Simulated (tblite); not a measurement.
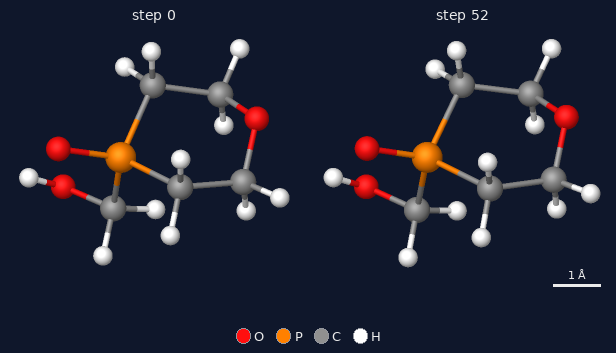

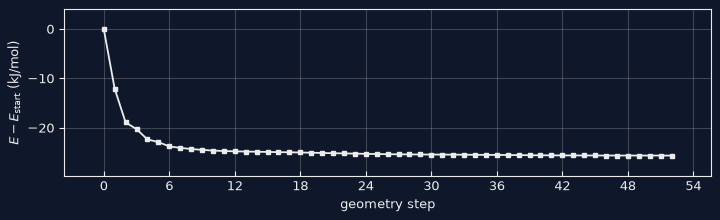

First and last geometry of a relaxation of C5H11O3P, with the history of the run. A ball-and-stick model, seen at a tilt.

Method: tblite, GFN2-xTB geometry optimisation, gas phase. 

Read the history and describe the run.

It converged. The energy falls by 25.6 kJ/mol in 52 geometry steps. The largest move after the best rigid fit is that of an H atom, 0.17 Å. Largest moves by element: H 0.17 Å, C 0.11 Å, O 0.10 Å, P 0.04 Å. Near-neighbour distances that change, for instance: C–P 1.783 → 1.859 Å, C–P 1.768 → 1.837 Å, O–P 1.518 → 1.470 Å, C–P 1.793 → 1.835 Å. Among the angles between lasting bonds that change: O–C–H 108.8° → 111.7°, C–C–O 110.5° → 113.2°, P–C–H 108.2° → 105.7°.

```tsv
step	E − E(0), kJ/mol
0	0.00
1	-12.11
2	-18.90
3	-20.27
4	-22.35
5	-22.89
6	-23.77
7	-24.06
8	-24.30
9	-24.46
10	-24.61
12	-24.76
14	-24.85
17	-24.96
19	-25.04
21	-25.14
23	-25.23
25	-25.31
28	-25.38
30	-25.41
32	-25.43
34	-25.47
37	-25.50
39	-25.55
41	-25.57
43	-25.59
45	-25.60
48	-25.61
50	-25.62
52	-25.62
```
